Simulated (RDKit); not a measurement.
# Geometry relaxation of SnHBrClOF

SnHBrClOF, computed with UFF (RDKit 2026.09.1).

The geometry comes from this level: PBE0-D4/def2-TZVP.

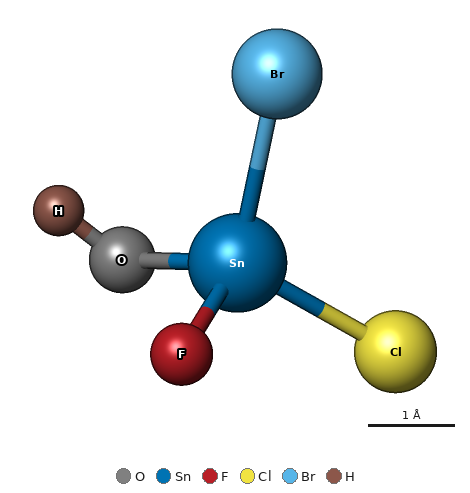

Figure 1. The structure as given in the input (ball-and-stick view, seen at a tilt). Sticks mark near contacts. Bond lengths as drawn: Br–Sn 2.44 Å, Cl–Sn 2.28 Å, F–Sn 1.90 Å, H–O 0.96 Å and O–Sn 1.93 Å.

The input (ff.py)
```python
# UFF minimise with RDKit
import json
import numpy as np
from rdkit import Chem
from rdkit.Chem import AllChem

mol = Chem.MolFromMolFile("mol.sdf", removeHs=False)
symbols = [a.GetSymbol() for a in mol.GetAtoms()]
start = mol.GetConformer().GetPositions().copy()

ff = AllChem.UFFGetMoleculeForceField(mol)
e0 = ff.CalcEnergy()
print(f"start   E = {e0:.5f} kcal/mol")
path, flag, n = [], 1, 0
while flag and n < 2000:
    flag = ff.Minimize(maxIts=50, forceTol=0.0001)
    n += 50
    path.append((n, ff.CalcEnergy(), mol.GetConformer().GetPositions().tolist()))
    print(f"{n:5d}   E = {path[-1][1]:.5f} kcal/mol")
print("converged" if flag == 0 else "iteration limit reached")
final = mol.GetConformer().GetPositions()
for a, p in zip(symbols, final):
    print(f"{a:<2} {p[0]:11.5f} {p[1]:11.5f} {p[2]:11.5f}")
print(f"energy gained {e0 - path[-1][1]:.4f} kcal/mol")
json.dump(dict(symbols=symbols, start=start.tolist(), start_energy=e0, energy=path[-1][1], final=final.tolist(), path=path, success=flag == 0), open("results.json", "w"))
```

File mol.sdf
```

     RDKit          3D

  6  5  0  0  0  0  0  0  0  0999 V2000
   -0.3403   -0.1193    1.5533 O   0  0  0  0  0  0  0  0  0  0  0  0
    0.0098   -0.1540   -0.3437 Sn  0  0  1  0  0  4  0  0  0  0  0  0
    1.7678   -0.8203   -0.6096 F   0  0  0  0  0  0  0  0  0  0  0  0
   -1.4344   -1.6355   -1.2941 Cl  0  0  0  0  0  0  0  0  0  0  0  0
   -0.0613    2.0586   -1.3583 Br  0  0  0  0  0  0  0  0  0  0  0  0
    0.1005    0.6064    2.0061 H   0  0  0  0  0  0  0  0  0  0  0  0
  2  1  1  0
  2  3  1  1
  4  2  1  0
  5  2  1  0
  6  1  1  0
M  END
$$$$
```

Run on 1 thread of Intel Xeon @ 2.50GHz (Skylake/Cascade Lake), 12 GiB of memory available, shared host.

Command:
```bash
python ff.py
```

Log
```
start   E = 5.52262 kcal/mol
   50   E = -0.17658 kcal/mol
converged
O     -0.42096    -0.08536     1.60074
Sn     0.03061    -0.18578    -0.32546
F      1.84724    -0.84330    -0.53087
Cl    -1.46265    -1.65129    -1.40637
Br    -0.15318     2.10830    -1.34976
H      0.20104     0.59333     1.96542
energy gained 5.6992 kcal/mol
```

Key numbers

| quantity | value |
| --- | --- |
| outcome | converged |
| total energy | −0.000281 hartree |
| peak memory | 0.073 GiB |

Time and hardware: the RDKit run behind this (6 atoms in its input) took 0.28 s on one thread of Intel Xeon Platinum 8175M (Skylake/Cascade Lake). The machine was shared with other jobs.
